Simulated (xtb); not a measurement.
## Geometry relaxation of C3H9FSi (part 1 of 4)

The run: geometry relaxation of C3H9FSi. Method and program: GFN1-xTB (xtb 6.7.1).

The geometry comes from this level: GFN2-xTB.

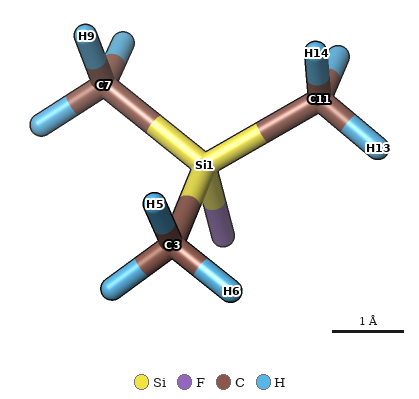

Fig. 1: The structure as given in the input (stick view, seen at a tilt; atoms are numbered from 1 in the order of the input). Bond lengths as drawn: C–H 1.09 Å, C–Si 1.90 Å and F–Si 1.63 Å.

The input (struc.xyz):
```
14

Si     0.00198000     0.00172000     0.40204000
F      0.01190000     0.00982000     2.03303000
C      1.82156000     0.00734000    -0.13603000
H      2.35086000     0.85503000     0.28941000
H      1.92213000     0.06511000    -1.21521000
H      2.33109000    -0.89355000     0.19355000
C     -0.91845000     1.57463000    -0.12602000
H     -1.93939000     1.57387000     0.24497000
H     -0.96163000     1.67283000    -1.20601000
H     -0.43043000     2.46253000     0.26559000
C     -0.90553000    -1.58395000    -0.10973000
H     -1.93257000    -1.57889000     0.24372000
H     -0.42167000    -2.46172000     0.30868000
H     -0.92985000    -1.70477000    -1.18799000
```

File xtb.inp:
```
$chrg 0
$spin 0
$end
```

Launched with:
```bash
xtb struc.xyz -I xtb.inp --gfn1 --ohess vtight -P 1 | tee struc.out
```

Log:
```
* xtb version 6.7.1
   ID    Z sym.   atoms
    1   14 Si     1
    2    9 F      2
    3    6 C      3, 7, 11
    4    1 H      4-6, 8-10, 12-14

           -------------------------------------------------
          |                Calculation Setup                |
           -------------------------------------------------

          program call               : xtb struc.xyz -I xtb.inp --gfn1 --ohess vtight -P 1
          coordinate file            : struc.xyz
          omp threads                :                     1

########################################################################
[WARNING] Please study the warnings concerning your input carefully
-1- prog_main_parseArguments: The use of '--gfn1' is discouraged, please use '--gfn 1' next time
########################################################################

           -------------------------------------------------
          |                 G F N 1 - x T B                 |
           -------------------------------------------------

      * Hamiltonian:
        H0-scaling (s, p, d)           1.850000    2.250000    2.000000
        zeta-weighting                 0.000000
      * Dispersion:
        s8                             2.400000
        a1                             0.630000
        a2                             5.000000
        s9                             0.000000
      * Repulsion:
        kExp                           1.500000
        rExp                           1.000000
      * Coulomb:
        alpha                          2.000000
        third order                    atomic
        anisotropic                    false
      * Halogen bond correction:
        rad-scale                      1.300000
        damping                        0.440000

          ...................................................
          :                      SETUP                      :
          :.................................................:
          :  # basis functions                  44          :
          :  # atomic orbitals                  43          :
          :  # shells                           29          :
          :  # electrons                        32          :
          :  # halogen bonds                     0          :
          :  max. iterations                   250          :
          :  Hamiltonian                  GFN1-xTB          :
          :  restarted?                      false          :
          :  GBSA solvation                  false          :
          :  PC potential                    false          :
          :  electronic temp.          300.0000000     K    :
          :  accuracy                    1.0000000          :
          :  -> integral cutoff          0.2500000E+02      :
          :  -> integral neglect         0.1000000E-07      :
          :  -> SCF convergence          0.1000000E-05 Eh   :
          :  -> wf. convergence          0.2000000E-04 e    :
          :  Broyden damping             0.4000000          :
          :  net charge                          0          :
          :  unpaired electrons                  0          :
          ...................................................

 iter      E             dE          RMSdq      gap      omega  full diag
   1    -18.4612533 -0.184613E+02  0.786E+00    7.25       0.0  T
   2    -18.4672460 -0.599266E-02  0.473E+00    7.39       1.0  T
   3    -18.4676078 -0.361823E-03  0.255E-01    7.51       1.0  T
   4    -18.4677890 -0.181163E-03  0.824E-02    7.48       1.0  T
   5    -18.4678167 -0.277226E-04  0.317E-02    7.47       1.0  T
   6    -18.4678279 -0.112212E-04  0.119E-02    7.47       2.2  T
   7    -18.4678289 -0.960648E-06  0.932E-04    7.47      28.7  T
   8    -18.4678289 -0.202517E-07  0.297E-05    7.47     900.9  T
   9    -18.4678289 -0.476774E-11  0.133E-05    7.47    2013.8  T

   *** convergence criteria satisfied after 9 iterations ***

         #    Occupation            Energy/Eh            Energy/eV
      -------------------------------------------------------------
         1        2.0000           -0.8183042             -22.2672
       ...           ...                  ...                  ...
        10        2.0000           -0.5104055             -13.8888
        11        2.0000           -0.5007496             -13.6261
        12        2.0000           -0.5006550             -13.6235
        13        2.0000           -0.4970146             -13.5245
        14        2.0000           -0.4966912             -13.5157
        15        2.0000           -0.4295081             -11.6875
        16        2.0000           -0.4294929             -11.6871 (HOMO)
        17                         -0.1549742              -4.2171 (LUMO)
        18                         -0.1358231              -3.6959
        19                         -0.1357719              -3.6945
        20                         -0.1285544              -3.4981
        21                         -0.0870925              -2.3699
       ...                                ...                  ...
        43                          0.8480831              23.0775
      -------------------------------------------------------------
                  HL-Gap            0.2745187 Eh            7.4700 eV
             Fermi-level           -0.2922336 Eh           -7.9521 eV

 SCC (total)                   0 d,  0 h,  0 min,  0.021 sec
 SCC setup                      ...        0 min,  0.000 sec (  0.600%)
 Dispersion                     ...        0 min,  0.000 sec (  0.253%)
 classical contributions        ...        0 min,  0.000 sec (  0.110%)
 integral evaluation            ...        0 min,  0.004 sec ( 20.978%)
 iterations                     ...        0 min,  0.005 sec ( 25.226%)
 molecular gradient             ...        0 min,  0.011 sec ( 51.587%)
 printout                       ...        0 min,  0.000 sec (  1.148%)

         :::::::::::::::::::::::::::::::::::::::::::::::::::::
         ::                     SUMMARY                     ::
         :::::::::::::::::::::::::::::::::::::::::::::::::::::
         :: total energy             -18.274224591708 Eh    ::
         :: gradient norm              0.034244390207 Eh/a0 ::
         :: HOMO-LUMO gap              7.470032882667 eV    ::
         ::.................................................::
         :: SCC energy               -18.467828902164 Eh    ::
         :: -> electrostatic           0.016789120005 Eh    ::
         :: repulsion energy           0.198170741652 Eh    ::
         :: dispersion energy         -0.004566431196 Eh    ::
         :: halogen bond corr.         0.000000000000 Eh    ::
         :: add. restraining           0.000000000000 Eh    ::
         :: total charge               0.000000000000 e     ::
         :::::::::::::::::::::::::::::::::::::::::::::::::::::

      -----------------------------------------------------------
     |                   =====================                   |
     |                        A N C O P T                        |
     |                   =====================                   |
     |               Approximate Normal Coordinate               |
     |                Rational Function Optimizer                |
      -----------------------------------------------------------
      -----------------------------------------------------------
     |                   =====================                   |
     |                        A N C O P T                        |
     |                   =====================                   |
     |               Approximate Normal Coordinate               |
     |                Rational Function Optimizer                |
      -----------------------------------------------------------

          ...................................................
          :                      SETUP                      :
          :.................................................:
          :   optimization level         verytight          :
          :   max. optcycles                   280          :
          :   ANC micro-cycles                  20          :
          :   degrees of freedom                36          :
          :.................................................:
          :   RF solver                   davidson          :
          :   write xtbopt.log                true          :
          :   linear?                        false          :
          :   energy convergence         0.1000000E-06 Eh   :
          :   grad. convergence          0.2000000E-03 Eh/α :
          :   maxmium RF displ.          1.0000000          :
          :   Hlow (freq-cutoff)         0.1000000E-01      :
          :   Hmax (freq-cutoff)         5.0000000          :
          :   S6 in model hess.         20.0000000          :
          ...................................................

generating ANC from exact Hessian ...
Using Lindh-Hessian (1995)
 Shifting diagonal of input Hessian by    5.9695872674443342E-003
 Lowest  eigenvalues of input Hessian
    0.000000    0.000000    0.000000    0.000000    0.000000    0.000000
    0.010000    0.010009    0.012428    0.012430    0.012488    0.016377
    0.035566    0.035602    0.040875    0.041786    0.042093    0.042105
 Highest eigenvalues
    1.093391    1.093611    1.095330    1.095713    1.095971    1.525938

........................................................................
.............................. CYCLE    1 ..............................
........................................................................

 iter      E             dE          RMSdq      gap      omega  full diag
   1    -18.4678289 -0.184678E+02  0.289E-06    7.47       0.0  T
   2    -18.4678289 -0.390799E-13  0.134E-06    7.47   19997.4  T
   3    -18.4678289 -0.568434E-13  0.819E-07    7.47   32616.4  T
     SCC iter.                  ...        0 min,  0.002 sec
     gradient                   ...        0 min,  0.010 sec
 * total energy  :   -18.2742246 Eh     change       -0.3485212E-11 Eh
   gradient norm :     0.0342442 Eh/α   predicted     0.0000000E+00 (-100.00%)
   displ. norm   :     0.1657013 α      lambda       -0.2274732E-02
   maximum displ.:     0.1298796 α      in ANC's #10, #6, #15, ...

........................................................................
.............................. CYCLE    2 ..............................
........................................................................

 iter      E             dE          RMSdq      gap      omega  full diag
   1    -18.4602015 -0.184602E+02  0.575E-02    7.50       0.0  T
   2    -18.4602242 -0.226899E-04  0.300E-02    7.51       1.0  T
   3    -18.4602243 -0.149190E-06  0.136E-02    7.51       2.0  T
   4    -18.4602250 -0.645190E-06  0.374E-03    7.51       7.1  T
   5    -18.4602252 -0.237526E-06  0.897E-04    7.51      29.8  T
   6    -18.4602252 -0.122444E-08  0.224E-04    7.51     119.1  T
   7    -18.4602252 -0.537739E-10  0.465E-06    7.51    5750.2  T
   8    -18.4602252 -0.127898E-12  0.123E-06    7.51   21789.9  T
     SCC iter.                  ...        0 min,  0.004 sec
     gradient                   ...        0 min,  0.010 sec
 * total energy  :   -18.2756973 Eh     change       -0.1472706E-02 Eh
   gradient norm :     0.0181696 Eh/α   predicted    -0.1168592E-02 ( -20.65%)
   displ. norm   :     0.0627074 α      lambda       -0.4514422E-03
   maximum displ.:     0.0410753 α      in ANC's #10, #6, #36, ...

........................................................................
.............................. CYCLE    3 ..............................
........................................................................

 iter      E             dE          RMSdq      gap      omega  full diag
   1    -18.4572873 -0.184573E+02  0.325E-02    7.52       0.0  T
   2    -18.4573051 -0.177959E-04  0.128E-02    7.52       2.1  T
   3    -18.4573056 -0.473845E-06  0.788E-03    7.52       3.4  T
   4    -18.4573057 -0.124459E-06  0.270E-03    7.52       9.9  T
   5    -18.4573058 -0.791326E-07  0.513E-04    7.52      52.1  T
   6    -18.4573058 -0.598490E-09  0.777E-05    7.52     343.8  T
   7    -18.4573058 -0.570566E-11  0.374E-06    7.52    7151.3  T
     SCC iter.                  ...        0 min,  0.004 sec
     gradient                   ...        0 min,  0.010 sec
 * total energy  :   -18.2759726 Eh     change       -0.2752823E-03 Eh
   gradient norm :     0.0085057 Eh/α   predicted    -0.2266083E-03 ( -17.68%)
   displ. norm   :     0.0210652 α      lambda       -0.9199917E-04
   maximum displ.:     0.0110365 α      in ANC's #3, #36, #6, ...

........................................................................
.............................. CYCLE    4 ..............................
........................................................................

 iter      E             dE          RMSdq      gap      omega  full diag
   1    -18.4577433 -0.184577E+02  0.166E-02    7.52       0.0  T
   2    -18.4577493 -0.599828E-05  0.430E-03    7.53       6.2  T
   3    -18.4577494 -0.138553E-06  0.283E-03    7.52       9.4  T
   4    -18.4577495 -0.379439E-07  0.132E-03    7.52      20.2  T
   5    -18.4577495 -0.347890E-08  0.208E-04    7.52     128.6  T
   6    -18.4577495 -0.154607E-09  0.699E-06    7.52    3821.6  T
   7    -18.4577495 -0.273559E-12  0.737E-07    7.52   36268.3  T
     SCC iter.                  ...        0 min,  0.003 sec
     gradient                   ...        0 min,  0.010 sec
 * total energy  :   -18.2760339 Eh     change       -0.6126982E-04 Eh
   gradient norm :     0.0034823 Eh/α   predicted    -0.4601884E-04 ( -24.89%)
   displ. norm   :     0.0208213 α      lambda       -0.2834831E-04
   maximum displ.:     0.0115854 α      in ANC's #3, #10, #5, ...

........................................................................
.............................. CYCLE    5 ..............................
........................................................................

 iter      E             dE          RMSdq      gap      omega  full diag
   1    -18.4589032 -0.184589E+02  0.101E-02    7.53       0.0  T
   2    -18.4589047 -0.149667E-05  0.340E-03    7.53       7.9  T
   3    -18.4589047 -0.204008E-07  0.180E-03    7.53      14.9  T
   4    -18.4589047 -0.910973E-08  0.788E-04    7.53      33.9  T
   5    -18.4589048 -0.427641E-08  0.892E-05    7.53     299.5  T
   6    -18.4589048 -0.190923E-10  0.113E-05    7.53    2374.8  T
     SCC iter.                  ...        0 min,  0.003 sec
     gradient                   ...        0 min,  0.011 sec
 * total energy  :   -18.2760499 Eh     change       -0.1604335E-04 Eh
   gradient norm :     0.0007476 Eh/α   predicted    -0.1417945E-04 ( -11.62%)
   displ. norm   :     0.0168302 α      lambda       -0.2348317E-05
   maximum displ.:     0.0115348 α      in ANC's #3, #5, #4, ...

........................................................................
.............................. CYCLE    6 ..............................
........................................................................

 iter      E             dE          RMSdq      gap      omega  full diag
   1    -18.4594313 -0.184594E+02  0.280E-03    7.53       0.0  T
   2    -18.4594313 -0.106878E-07  0.140E-03    7.53      19.2  T
   3    -18.4594313 -0.186279E-09  0.339E-04    7.53      78.8  T
   4    -18.4594313 -0.171511E-09  0.113E-04    7.53     236.5  T
   5    -18.4594313 -0.203677E-09  0.240E-05    7.53    1113.6  T
     SCC iter.                  ...        0 min,  0.003 sec
     gradient                   ...        0 min,  0.011 sec
 * total energy  :   -18.2760520 Eh     change       -0.2101558E-05 Eh
   gradient norm :     0.0004288 Eh/α   predicted    -0.1174000E-05 ( -44.14%)
   displ. norm   :     0.0232843 α      lambda       -0.1559921E-05
   maximum displ.:     0.0167708 α      in ANC's #3, #5, #4, ...

........................................................................
.............................. CYCLE    7 ..............................
........................................................................
```

Time and hardware: the xtb run behind this (14 atoms in its input) took 2.1 s on one thread of Intel Xeon Platinum 8488C (Sapphire Rapids). The host was shared, so the time is rough.
